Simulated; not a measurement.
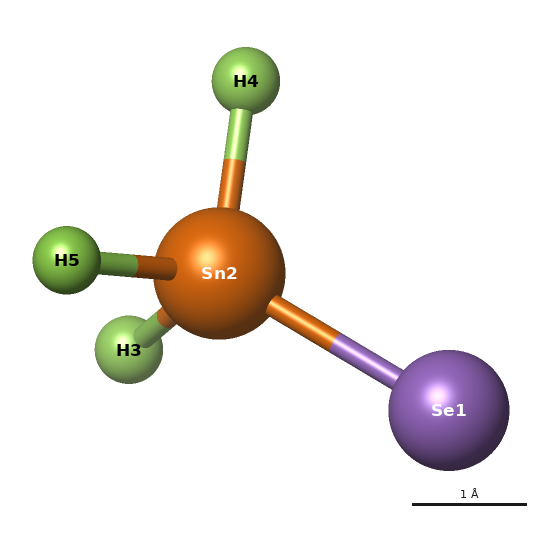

Atoms carry their numbers in the input. The species has charge −1 and is a spin singlet. The geometry was computed by an optimisation with PBE-D4/def2-SVPD. No frequency run is at hand to confirm it as a minimum.

Give these bond angles: Se1–Sn2–H3, H3–Sn2–H4.

| angle | degrees |
| --- | --- |
| Se1–Sn2–H3 | 116.1 |
| H3–Sn2–H4 | 102.0 |

The calculation behind this (5 atoms in its input) took 12 s (wall time) on 2 threads of Arm Neoverse V2. The host was shared, and the program was a development build.
